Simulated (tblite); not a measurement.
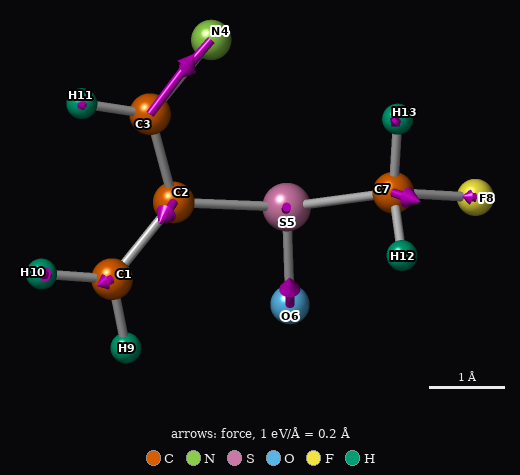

Starting geometry of C₄H₅FNOS (multiplicity 2) with the computed forces as purple arrows. A ball-and-stick model, seen at a tilt.

These are results of GFN2-xTB geometry optimisation, gas phase (tblite 0.8.0), not measurements. 

Question: Is this structure relaxed? If not, where do the atoms go?

Answer: It isn't relaxed: the largest force vector, on C3, is 5.20 eV/Å. The final displacements have little in common with the starting forces (cosine between the two patterns 0.22). The atom that moves furthest after the best rigid fit is H13 (0.60 Å). By element the largest moves are H 0.60 Å, N 0.50 Å, F 0.43 Å, S 0.36 Å, C 0.29 Å, O 0.20 Å. Near-neighbour distances that change, for instance: C2–S5 1.755 → 1.848 Å, S5–C7 1.788 → 1.876 Å, C3–N4 1.298 → 1.226 Å, S5–O6 1.525 → 1.457 Å. Among the angles between lasting bonds that change: C2–S5–C7 114.1° → 92.6°, C2–C3–H11 124.2° → 111.8°, C2–C3–N4 118.9° → 128.2°. Among other motions, groups turn about C2–C3 by about 30°, S5–C7 by about 20°. The energy falls by 1.080 eV in 93 geometry steps.

The GFN2-xTB geometry optimisation behind this (13 atoms in its input) took 0.47 s on one thread of Arm Neoverse V2, with a peak memory of 0.18 GiB. The host was shared with other jobs.
